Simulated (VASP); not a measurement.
# States at the faces of SiC(110)

A slab of SiC with (110) faces, 18 atoms in 9 layers, relaxed. Calculated in VASP with the PBEsol functional (a plane-wave cutoff of 440 eV and 8 × 6 × 1 k-points). The map gives the density of states of the atoms at each height, an atom.

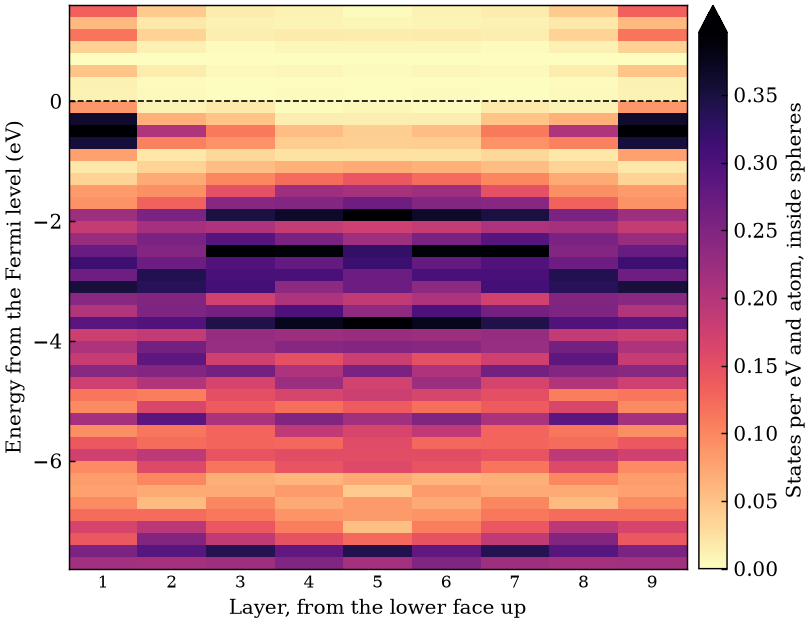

The slab's gap is 0.18 eV, that of the bulk crystal 1.47 eV in the same calculation: the faces bring states into the gap. PBEsol gaps are as a rule too small.

The run (VASP, SCF and bands, PBEsol, SiC, 18 atoms, k-mesh 8×6×1, cutoff 440 eV) took 1.7 min on 4 MPI ranks of AMD EPYC 9R45 (Zen 5), shared host.
